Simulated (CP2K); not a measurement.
# Core excitations of formaldoxime at the O K edge

Formaldoxime (CH₃NO) as a free molecule: its O 1s excitations, computed by linear-response time-dependent DFT in CP2K (PBE with 45 % exact exchange, aug-cc-pVTZ basis) at a relaxed geometry; the core level is corrected by the GW2X method. Each line is drawn as a Gaussian of 0.6 eV full width. The dashed line marks the ionisation threshold.

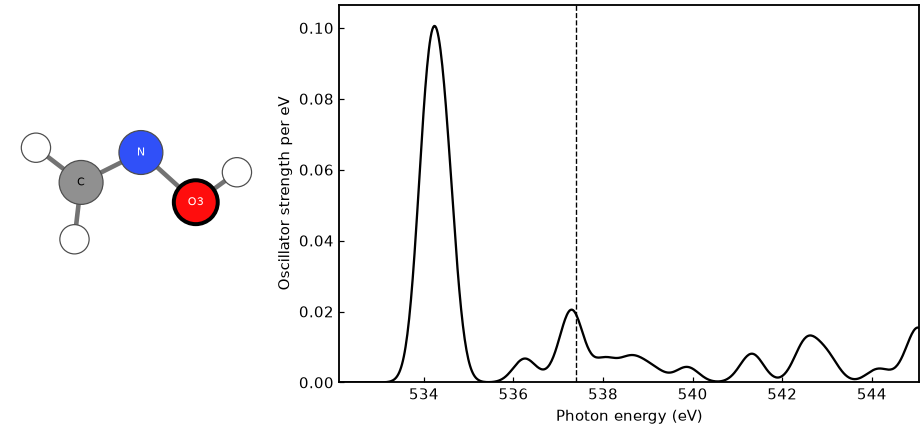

The first maximum lies at 534.2 eV, 3.2 eV below the threshold at 537.4 eV. Measured lines are widened by vibrations, which aren't included, and lines and thresholds may lie up to about 3 eV away. Above the threshold the continuum is cut into single lines by the finite basis, so their positions mean little.

The run (CP2K, core-level spectrum, PBEh(45%), all-electron, CH3NO, 6 atoms, basis aug-cc-pVTZ) took 30 s on 2 threads of Arm Neoverse V1, shared host.
